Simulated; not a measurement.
# Superlattices: InGaP2 by DFT and G0W0, part 2 of 3

Wanted: a short ladder of methods on each member of a series (InGaP2; superlattices).

PBEsol, HSE06 and G0W0, plane waves, PAW. Known limits of the many-body steps: not at the basis limit; no spin-orbit coupling; coarse k mesh.

So far. Step 4 (InGaP2, (GaP)1(InP)1 along [001]: HSE06): The gap stands +0.95 eV against PBEsol. Step 5 (InGaP2, (GaP)1(InP)1 along [001]: PBEsol+SOC): The gap stands −0.03 eV against PBEsol.

The structure was built from a prototype and need not be the compound's stable phase.

## 6. InGaP2, (GaP)2(InP)2 along [001]: PBEsol

This step: DFT, PBEsol, plane waves, PAW; PAW set soft_1.

The input, input.yaml:

```yaml
crystal:
  lattice:
    - [3.9921846874, 0.0, 0.0]
    - [0.0, 3.9946131011, 0.0]
    - [0.0, 0.0, 11.367118017]
  atoms:
    - { symbol: Ga, position: [0.0, 0.0, 0.0584875526] }
    - { symbol: P, position: [0.5, 0.0, 0.1740143415] }
    - { symbol: Ga, position: [0.5, 0.5, 0.2893808615] }
    - { symbol: P, position: [0.0, 0.5, 0.4037060052] }
    - { symbol: In, position: [0.0, 0.0, 0.5392547433] }
    - { symbol: P, position: [0.5, 0.0, 0.673910065] }
    - { symbol: In, position: [0.5, 0.5, 0.8083718985] }
    - { symbol: P, position: [0.0, 0.5, 0.9441462251] }
kpoints:
  mp_grid: { grid: [6, 6, 2] }
  band_path:
    path:
      - [[0.0, 0.0, 0.0], [0.5, 0.0, 0.0], [0.5, 0.5, 0.0], [0.0, 0.5, 0.0], [0.0, 0.0, 0.0], [0.0, 0.0, 0.5], [0.5, 0.0, 0.5], [0.5, 0.5, 0.5], [0.0, 0.5, 0.5], [0.0, 0.0, 0.5]]
      - [[0.5, 0.0, 0.0], [0.5, 0.0, 0.5]]
      - [[0.0, 0.5, 0.0], [0.0, 0.5, 0.5]]
      - [[0.5, 0.5, 0.0], [0.5, 0.5, 0.5]]
    npoints: 10
hamiltonian:
  xc: pbesol
  pseudopotentials: { kind: paw, paw: { folder: soft_1 }, xc_functional: pbe }
scf:
  occupations: { method: fermi_dirac, width: 0.02 }
  n_extra_bands: 6
output:
  eigenvalues: true
  write_density: true
  write_potential: true
  elf: true
  volumetric_format: npy
```

Run with:

```
$ dft run input.yaml --threads 4 --pin off --max-ram 17510MiB --backend cpu --events-out ev --progress --plain --runs-dir out
```

Numbers of over 12 decimals in the logs are rounded to 6 here.

What it wrote:

```text
[...]
Crystal: 8 atoms, lattice volume = 181.274 Å³
Basis set: ecut = 420 eV, 3549 PW (Γ)
Bands: 42, of which v1, the nominal top of the filled ones, is band 36 counted from 1 (35 counted from 0)
Symmetry: 4 space group operations
[...]
k-points: 32 of 72
[...]
--- Band table (eV; the first three rows and the last of 32) ---
  k-point 0: bands = [... 32 lower, 5.5864, 6.9083, 7.0395, 7.0459, 8.0004, 8.4333, 8.5285, 9.3939, ... 2 higher]
  k-point 1: bands = [... 32 lower, 6.2638, 6.2681, 6.6154, 6.6242, 8.4083, 8.4452, 9.2871, 9.5090, ... 2 higher]
  k-point 2: bands = [... 32 lower, 5.4967, 5.7084, 6.3863, 6.9471, 8.7381, 9.0669, 9.5494, 9.8939, ... 2 higher]
  k-point 31: bands = [... 32 lower, 4.1731, 4.1827, 4.2062, 4.2069, 9.4816, 9.5565, 9.5999, 9.6988, ... 2 higher]
[key lines of the parts left out:]
SCF converged after 9 iterations
Free energy (F): -21499.763817 eV
Fermi energy:    7.528771 eV
```

It took 36 s on 4 threads of Arm Neoverse N1, shared host; peak memory 0.83 GiB.

Numbers from this step:

```yaml
gap: 0.9545 eV
valence_top_at: Γ
conduction_bottom_at: Γ
least_direct_gap: 0.9545 eV
```

The gap is direct, at Γ.

Electronic bands along the path, in eV, zero at the top of the highest nominally filled band:

```
    point  band 33  band 34  band 35  band 36  band 37  band 38  band 39  band 40
        Γ    -1.46    -0.14    -0.01     0.00     0.95     1.39     1.48     2.35
        X    -1.12    -1.11    -0.81    -0.76     1.28     1.31     2.90     2.95
        S    -2.57    -2.57    -2.56    -2.56     1.51     1.51     1.89     1.89
        Y    -1.12    -1.11    -0.80    -0.75     1.28     1.32     2.90     2.96
        Γ    -1.46    -0.14    -0.01     0.00     0.95     1.39     1.48     2.35
        Z    -0.78    -0.78    -0.43    -0.42     1.36     1.40     2.24     2.46
        U    -1.54    -1.51    -0.82    -0.76     2.00     2.01     2.53     2.57
        R    -2.87    -2.86    -2.84    -2.84     2.44     2.51     2.55     2.65
        T    -1.53    -1.51    -0.81    -0.76     2.01     2.02     2.54     2.58
        Z    -0.78    -0.78    -0.43    -0.42     1.36     1.40     2.24     2.46
jump to X    -1.12    -1.11    -0.81    -0.76     1.28     1.31     2.90     2.95
        U    -1.54    -1.51    -0.82    -0.76     2.00     2.01     2.53     2.57
jump to Y    -1.12    -1.11    -0.80    -0.75     1.28     1.32     2.90     2.96
        T    -1.53    -1.51    -0.81    -0.76     2.01     2.02     2.54     2.58
jump to S    -2.57    -2.57    -2.56    -2.56     1.51     1.51     1.89     1.89
        R    -2.87    -2.86    -2.84    -2.84     2.44     2.51     2.55     2.65
```

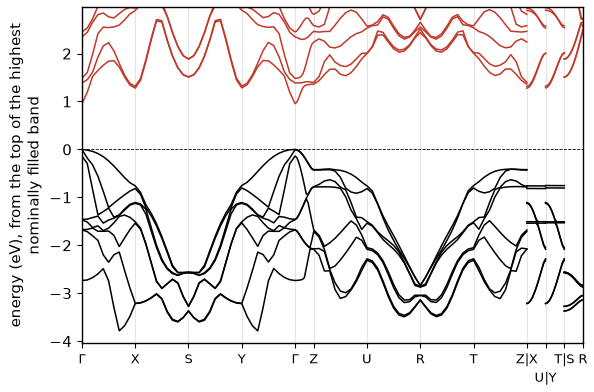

Electronic bands along the path; lines of filled and empty bands in two colours.

It takes space group P-4m2 (No. 115, tetragonal). Conventional cell: a = 3.993 Å, b = 3.993 Å, c = 11.367 Å, α = 90.00°, β = 90.00°, γ = 90.00°. Ga has 4 P at 2.38 to 2.39 Å nearest. Nearest to P lie 4 Ga at 2.39 Å. Nearest to P lie 2 Ga at 2.38 Å and 2 In at 2.52 Å. In has 4 P at 2.52 Å nearest. P has 4 In at 2.52 Å nearest. It derives from GaP. Farther neighbours are not listed. That group holds within 0.01 Å; judged at 0.001 Å it is Pmm2 (No. 25).

The structure was relaxed with PBEsol.

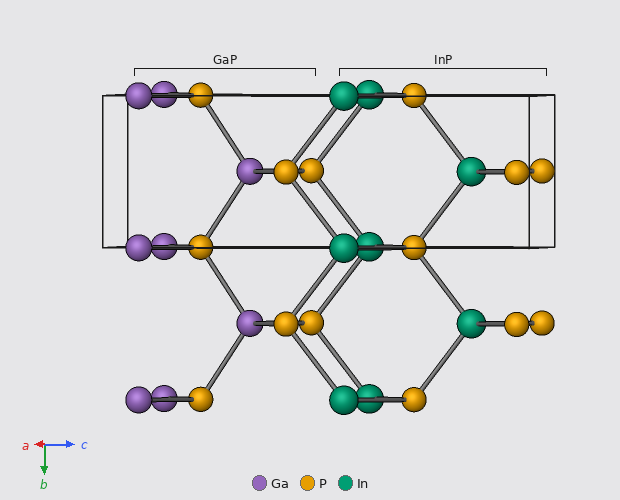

The cell of this member (gallium purple, phosphorus orange, indium teal). 1×2×1 cells are drawn. Some periodic images of atoms are drawn too.

## 7. InGaP2, (GaP)2(InP)2 along [001]: G0W0

This step: G0W0 on PBEsol, plane waves, PAW; PAW set soft_1.

input.yaml, the sections that differ from step 6:

```yaml
kpoints:
  mp_grid: { grid: [4, 4, 2] }
scf:
  occupations: { method: fixed }
gw:
  n_empty_bands: 351
  ecut_chi: 90.0
  qp_bands: [v2, c2]
  qp_kpoints: band_edges
  screening: { model: contour_deformation }
# crystal, hamiltonian: as in step 6
# output: removed
```

What it wrote:

```text
[...]
Crystal: 8 atoms, lattice volume = 181.274 Å³
Basis set: ecut = 420 eV, 3549 PW (Γ)
Bands: 44, of which v1, the nominal top of the filled ones, is band 36 counted from 1 (35 counted from 0)
Symmetry: 4 space group operations
[...]
k-points: 18 of 32
[...]
1    38      8.4530    -7.7227    -3.7996   -11.7776  0.7688     8.7100     8.7083  root
[...]
16    35      4.4961   -15.6424     2.2132   -13.0160  0.7254     4.0765     4.0831  root
    16    36      4.4961   -15.6424     2.2132   -13.0160  0.7254     4.0765     4.0831  root
    16    37      8.5587    -6.7733    -3.6724   -10.5637  0.7801     8.6771     8.6768  root
    16    38      8.5636    -6.7705    -3.6687   -10.5574  0.7803     8.6822     8.6819  root
[key lines of the parts left out:]
SCF converged after 9 iterations
Free energy (F): -21499.604028 eV
Fermi energy:    7.061808 eV
```

Elapsed: 9 min, on 4 threads; peak memory 2.6 GiB; 34 min of CPU time.

Numbers from this step:

| Quantity | Value |
| --- | --- |
| bands summed | 387 |
| RPA ε∞ on this mesh (eigenvalues) | 15.96, 19.81, 19.89 |
| plane waves in the screening matrix | 349 |
| G0W0 gap on the mesh | 1.677 eV |
| k of the valence top | 0, 0, 0 |
| k of the conduction bottom | 0, 0, 0 |
| starting gap on the mesh | 0.9482 eV |
| least direct G0W0 gap on the computed points | 1.677 eV |

The gap on the mesh goes from 0.95 eV to 1.68 eV, a correction of +0.73 eV. Between the two edge states, bare exchange in place of the xc potential would open the gap by 5.89 eV, and correlation takes back 5.16 eV.

## 8. InGaP2, (GaP)2(InP)2 along [001]: HSE06

This step: DFT, HSE06, plane waves, PAW; PAW set soft_1.

Edit input.yaml of step 7 so:

```diff
@@ -16,12 +16,24 @@
   mp_grid: { grid: [4, 4, 2] }
+  band_path:
+    path:
+      - [0.0, 0.0, 0.0]
+      - [0.5, 0.0, 0.0]
+      - [0.5, 0.5, 0.0]
+      - [0.0, 0.5, 0.0]
+      - [0.0, 0.0, 0.5]
+      - [0.5, 0.0, 0.5]
+      - [0.5, 0.5, 0.5]
+      - [0.0, 0.5, 0.5]
+    npoints: 1
 hamiltonian:
-  xc: pbesol
-  pseudopotentials: { kind: paw, paw: { folder: soft_1 }, xc_functional: pbe }
+  xc: hse06
+  pseudopotentials: { kind: paw, paw: { folder: soft_1 } }
 scf:
   occupations: { method: fixed }
-gw:
-  n_empty_bands: 351
-  ecut_chi: 90.0
-  qp_bands: [v2, c2]
-  qp_kpoints: band_edges
-  screening: { model: contour_deformation }
+  n_extra_bands: 6
+output:
+  eigenvalues: true
+  write_density: true
+  write_potential: true
+  elf: true
+  volumetric_format: npy
```

What it wrote:

```text
[...]
Crystal: 8 atoms, lattice volume = 181.274 Å³
Basis set: ecut = 420 eV, 3549 PW (Γ)
Bands: 42, of which v1, the nominal top of the filled ones, is band 36 counted from 1 (35 counted from 0)
Symmetry: 4 space group operations
[...]
k-points: 18 of 32
[...]
SCF iter   1: F=—  HF=-21787.425645 eV  |F-HF|=—  |Δ(HF+E_count)|=         —  Δρ=3.92e-2  dr2=3.17e0  ethr=1.00e-1  ⟨swp⟩=4.8  Hψ=2377  notcnv=0
[...]
Fermi energy:    6.720039 eV
[...]
--- Band table (eV; the first three rows and the last of 18) ---
  k-point 0: bands = [... 32 lower, 5.1537, 6.6024, 6.7133, 6.7200, 8.6295, 8.8939, 9.0482, 9.9089, ... 2 higher]
  k-point 1: bands = [... 32 lower, 5.8924, 5.8966, 6.2738, 6.2832, 8.8883, 8.9452, 9.8089, 10.1203, ... 2 higher]
  k-point 2: bands = [... 32 lower, 5.1464, 5.4243, 5.4706, 6.4705, 9.4105, 9.8698, 10.1828, 10.4159, ... 2 higher]
  k-point 17: bands = [... 32 lower, 3.6711, 3.6724, 3.6731, 3.6738, 9.9301, 10.0270, 10.0718, 10.1948, ... 2 higher]
[key lines of the parts left out:]
Free energy (F): -21798.035095 eV
```

Wall time 3.2 min (4 threads); peak memory 3.7 GiB.

This step gave:

```
gap                  : 1.909 eV
valence top at       : Γ
conduction bottom at : Γ
least direct gap     : 1.909 eV
```

The gap stands +0.95 eV against PBEsol.

## 9. InGaP2, (GaP)2(InP)2 along [001]: PBEsol+SOC

This step: DFT, PBEsol with spin-orbit coupling, plane waves, PAW; PAW set soft_1.

Edit input.yaml of step 8 so:

```diff
@@ -15,3 +15,3 @@
 kpoints:
-  mp_grid: { grid: [4, 4, 2] }
+  mp_grid: { grid: [6, 6, 2] }
   band_path:
@@ -28,7 +28,10 @@
 hamiltonian:
-  xc: hse06
-  pseudopotentials: { kind: paw, paw: { folder: soft_1 } }
+  xc: pbesol
+  pseudopotentials: { kind: paw_fr, paw: { folder: soft_1 }, xc_functional: pbe }
 scf:
-  occupations: { method: fixed }
-  n_extra_bands: 6
+  occupations: { method: fermi_dirac, width: 0.02 }
+  n_extra_bands: 12
+magnetization:
+  noncollinear: true
+  spin_orbit: true
 output:
```

What it wrote:

```text
[...]
Crystal: 8 atoms, lattice volume = 181.274 Å³
Basis set: ecut = 420 eV, 3549 PW (Γ)
Bands: 84, of which v1, the nominal top of the filled ones, is band 72 counted from 1 (71 counted from 0)
Symmetry: 4 space group operations + 4 with time reversal
[...]
k-points: 32 of 72
Projection manifold: j_resolved (fully-relativistic pseudo-atomic orbitals)
[...]
k-point 0: bands = [... 68 lower, 7.0271, 7.0271, 7.0728, 7.0728, 8.0007, 8.0007, 8.4324, 8.4324, ... 8 higher]
  k-point 1: bands = [... 68 lower, 6.5844, 6.5844, 6.6477, 6.6477, 8.4068, 8.4068, 8.4437, 8.4437, ... 8 higher]
  k-point 2: bands = [... 68 lower, 6.3518, 6.4094, 6.9423, 6.9509, 8.7349, 8.7386, 9.0618, 9.0685, ... 8 higher]
  k-point 31: bands = [... 68 lower, 4.2286, 4.2286, 4.2348, 4.2348, 9.4795, 9.4795, 9.5402, 9.5402, ... 8 higher]
[key lines of the parts left out:]
SCF converged after 9 iterations
Magnetization: |M| = 0.0000 μB,  M = (+0.0000, +0.0000, +0.0000) μB
Free energy (F): -21503.684006 eV
Fermi energy:    7.537762 eV
```

Wall time 94 s (4 threads); peak memory 1.8 GiB; 6.1 min of CPU time.

Numbers from this step:

- gap: 0.9280 eV
- valence top at: Γ
- conduction bottom at: Γ
- least direct gap: 0.9280 eV

The gap stands −0.03 eV against PBEsol.

## 10. InGaP2, (GaP)3(InP)3 along [001]: PBEsol

This step: DFT, PBEsol, plane waves, PAW; PAW set soft_1.

The input, input.yaml:

```yaml
crystal:
  lattice:
    - [3.9927471982, 0.0, 0.0]
    - [0.0, 3.9944829234, 0.0]
    - [0.0, 0.0, 17.0516838256]
  atoms:
    - { symbol: Ga, position: [0.0, 0.0, 0.0394086134] }
    - { symbol: P, position: [0.5, 0.0, 0.11641432] }
    - { symbol: Ga, position: [0.5, 0.5, 0.1932610037] }
    - { symbol: P, position: [0.0, 0.5, 0.2701560746] }
    - { symbol: Ga, position: [0.0, 0.0, 0.3470791767] }
    - { symbol: P, position: [0.5, 0.0, 0.4232672161] }
    - { symbol: In, position: [0.5, 0.5, 0.513662467] }
    - { symbol: P, position: [0.0, 0.5, 0.6034271711] }
    - { symbol: In, position: [0.0, 0.0, 0.6931822918] }
    - { symbol: P, position: [0.5, 0.0, 0.7830200075] }
    - { symbol: In, position: [0.5, 0.5, 0.8727025445] }
    - { symbol: P, position: [0.0, 0.5, 0.9632052681] }
kpoints:
  mp_grid: { grid: [6, 6, 2] }
  band_path:
    path:
      - [[0.0, 0.0, 0.0], [0.5, 0.0, 0.0], [0.5, 0.5, 0.0], [0.0, 0.5, 0.0], [0.0, 0.0, 0.0], [0.0, 0.0, 0.5], [0.5, 0.0, 0.5], [0.5, 0.5, 0.5], [0.0, 0.5, 0.5], [0.0, 0.0, 0.5]]
      - [[0.5, 0.0, 0.0], [0.5, 0.0, 0.5]]
      - [[0.0, 0.5, 0.0], [0.0, 0.5, 0.5]]
      - [[0.5, 0.5, 0.0], [0.5, 0.5, 0.5]]
    npoints: 10
hamiltonian:
  xc: pbesol
  pseudopotentials: { kind: paw, paw: { folder: soft_1 }, xc_functional: pbe }
scf:
  occupations: { method: fermi_dirac, width: 0.02 }
  n_extra_bands: 8
output:
  eigenvalues: true
  write_density: true
  write_potential: true
  elf: true
  volumetric_format: npy
```

What it wrote:

```text
[...]
Crystal: 12 atoms, lattice volume = 271.957 Å³
Basis set: ecut = 420 eV, 5313 PW (Γ)
Bands: 62, of which v1, the nominal top of the filled ones, is band 54 counted from 1 (53 counted from 0)
Symmetry: 4 space group operations
[...]
k-points: 32 of 72
[...]
--- Band table (eV; the first three rows and the last of 32) ---
  k-point 0: bands = [... 50 lower, 6.1784, 6.9135, 7.0491, 7.0537, 8.0065, 8.2967, 8.3159, 8.8924, ... 4 higher]
  k-point 1: bands = [... 50 lower, 6.5917, 6.5949, 6.8774, 6.8832, 8.2920, 8.2970, 8.7630, 8.7946, ... 4 higher]
  k-point 2: bands = [... 50 lower, 6.1941, 6.2320, 6.4600, 6.9628, 8.6152, 9.0249, 9.1236, 9.3238, ... 4 higher]
  k-point 31: bands = [... 50 lower, 4.2719, 4.2864, 4.2867, 4.3634, 8.9823, 8.9833, 9.1054, 9.1071, ... 4 higher]
[key lines of the parts left out:]
SCF converged after 9 iterations
Free energy (F): -32249.649526 eV
Fermi energy:    7.536144 eV
```

It took 79 s on 4 threads; peak memory 1.5 GiB.

This step gave:

| Item | Value |
| --- | --- |
| gap | 0.9528 eV |
| valence top at | Γ |
| conduction bottom at | Γ |
| least direct gap | 0.9528 eV |

The gap is direct, at Γ.

Electronic bands along the path, in eV, zero at the top of the highest nominally filled band:

```
    point  band 51  band 52  band 53  band 54  band 55  band 56  band 57  band 58
        Γ    -0.88    -0.14     0.00     0.00     0.95     1.24     1.26     1.84
        X    -1.50    -0.83    -0.77    -0.77     1.62     1.79     1.82     2.04
        S    -2.64    -2.58    -2.58    -2.51     1.50     1.50     1.82     1.94
        Y    -1.50    -0.82    -0.76    -0.76     1.62     1.79     1.83     2.05
        Γ    -0.88    -0.14     0.00     0.00     0.95     1.24     1.26     1.84
        Z    -0.46    -0.46    -0.18    -0.17     1.24     1.24     1.71     1.74
        U    -1.11    -0.83    -0.77    -0.77     1.21     1.37     2.28     2.57
        R    -2.78    -2.77    -2.77    -2.69     1.93     1.93     2.05     2.05
        T    -1.11    -0.82    -0.76    -0.76     1.22     1.37     2.29     2.58
        Z    -0.46    -0.46    -0.18    -0.17     1.24     1.24     1.71     1.74
jump to X    -1.50    -0.83    -0.77    -0.77     1.62     1.79     1.82     2.04
        U    -1.11    -0.83    -0.77    -0.77     1.21     1.37     2.28     2.57
jump to Y    -1.50    -0.82    -0.76    -0.76     1.62     1.79     1.83     2.05
        T    -1.11    -0.82    -0.76    -0.76     1.22     1.37     2.29     2.58
jump to S    -2.64    -2.58    -2.58    -2.51     1.50     1.50     1.82     1.94
        R    -2.78    -2.77    -2.77    -2.69     1.93     1.93     2.05     2.05
```

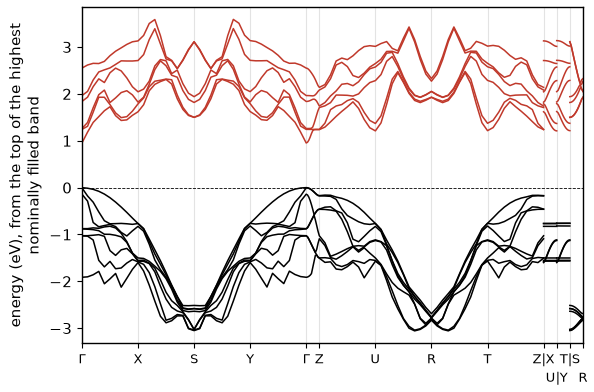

Electronic bands along the path; lines of filled and empty bands in two colours.

The cell holds 12 atoms: 3 Ga, 6 P and 3 In. Cell: a = 3.993 Å, b = 3.994 Å, c = 17.052 Å, α = 90.0°, β = 90.0°, γ = 90.0°. It derives from GaP. Regions: GaP, 6 atoms (3 Ga and 3 P); InP, 6 atoms (3 In and 3 P). The structure's axis is c.

The structure was relaxed with PBEsol.

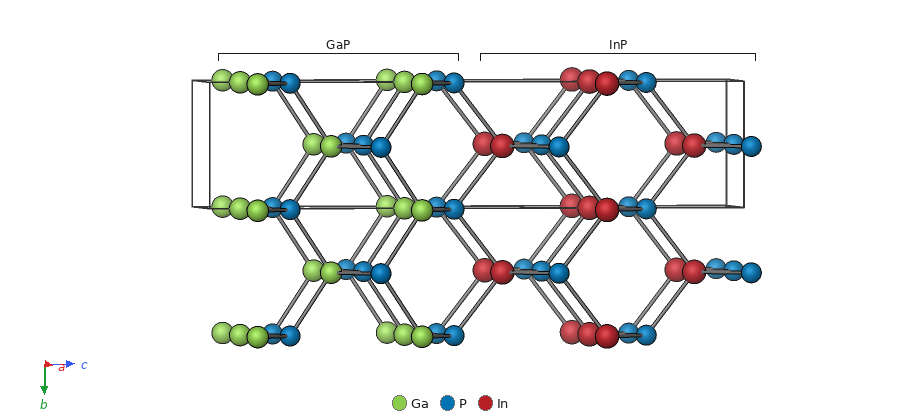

The cell of this member (gallium green, phosphorus blue, indium red). 2×2×1 cells are drawn. Some periodic images of atoms are drawn too.

## 11. InGaP2, (GaP)3(InP)3 along [001]: HSE06

This step: DFT, HSE06, plane waves, PAW; PAW set soft_1.

The input, input.yaml:

```yaml
crystal:
  lattice:
    - [3.9927471982, 0.0, 0.0]
    - [0.0, 3.9944829234, 0.0]
    - [0.0, 0.0, 17.0516838256]
  atoms:
    - { symbol: Ga, position: [0.0, 0.0, 0.0394086134] }
    - { symbol: P, position: [0.5, 0.0, 0.11641432] }
    - { symbol: Ga, position: [0.5, 0.5, 0.1932610037] }
    - { symbol: P, position: [0.0, 0.5, 0.2701560746] }
    - { symbol: Ga, position: [0.0, 0.0, 0.3470791767] }
    - { symbol: P, position: [0.5, 0.0, 0.4232672161] }
    - { symbol: In, position: [0.5, 0.5, 0.513662467] }
    - { symbol: P, position: [0.0, 0.5, 0.6034271711] }
    - { symbol: In, position: [0.0, 0.0, 0.6931822918] }
    - { symbol: P, position: [0.5, 0.0, 0.7830200075] }
    - { symbol: In, position: [0.5, 0.5, 0.8727025445] }
    - { symbol: P, position: [0.0, 0.5, 0.9632052681] }
kpoints:
  mp_grid: { grid: [4, 4, 2] }
  band_path:
    path:
      - [0.0, 0.0, 0.0]
      - [0.5, 0.0, 0.0]
      - [0.5, 0.5, 0.0]
      - [0.0, 0.5, 0.0]
      - [0.0, 0.0, 0.5]
      - [0.5, 0.0, 0.5]
      - [0.5, 0.5, 0.5]
      - [0.0, 0.5, 0.5]
    npoints: 1
hamiltonian:
  xc: hse06
  pseudopotentials: { kind: paw, paw: { folder: soft_1 } }
scf:
  occupations: { method: fixed }
  n_extra_bands: 8
output:
  eigenvalues: true
```

What it wrote:

```text
[...]
Crystal: 12 atoms, lattice volume = 271.957 Å³
Basis set: ecut = 420 eV, 5313 PW (Γ)
Bands: 62, of which v1, the nominal top of the filled ones, is band 54 counted from 1 (53 counted from 0)
Symmetry: 4 space group operations
[...]
k-points: 18 of 32
[...]
SCF iter   1: F=—  HF=-32681.232474 eV  |F-HF|=—  |Δ(HF+E_count)|=         —  Δρ=3.91e-2  dr2=5.37e0  ethr=1.00e-1  ⟨swp⟩=4.7  Hψ=3495  notcnv=0
[...]
E sigma→0 (E₀):  -32697.066553 eV
Fermi energy:    6.728047 eV
[...]
--- Band table (eV; the first three rows and the last of 18) ---
  k-point 0: bands = [... 50 lower, 5.8002, 6.6108, 6.7231, 6.7280, 8.6266, 8.7570, 8.8229, 9.3738, ... 4 higher]
  k-point 1: bands = [... 50 lower, 6.2415, 6.2446, 6.5484, 6.5546, 8.7553, 8.7896, 9.2803, 9.3678, ... 4 higher]
  k-point 2: bands = [... 50 lower, 5.8839, 5.8939, 5.9436, 6.5014, 9.3324, 9.3652, 9.4495, 10.1127, ... 4 higher]
  k-point 17: bands = [... 50 lower, 3.7574, 3.7774, 3.7780, 3.8456, 9.4125, 9.4136, 9.5617, 9.5635, ... 4 higher]
[key lines of the parts left out:]
Free energy (F): -32697.066553 eV
```

The job ended after 8.5 min (4 threads; peak memory 7.2 GiB; 32 min of CPU time).

This step gave:

| Quantity | Value |
| --- | --- |
| gap | 1.899 eV |
| valence top at | Γ |
| conduction bottom at | Γ |
| least direct gap | 1.899 eV |

The gap stands +0.95 eV against PBEsol.

(Continued in part 3 of 3.)

[Paths, hosts, dates, memory and timing lines, banners, echoed tables and standing remarks are left out of the program output.]

[Logs are printed without paths, hosts, clocks, repeated set-up lines and the standing remarks that a program may print on its own settings, such as how far it seeks lower states.]

[Runs of the session that timed out or met a known fault of the program may be left out.]

[Cells called generated may have been cut or substituted from an entry of the Crystallography Open Database or the Materials Project.]

[Hosts, paths, dates, database ids (printed as entryN), source tags and the programs' standing remarks are cut or masked in the printed files.]
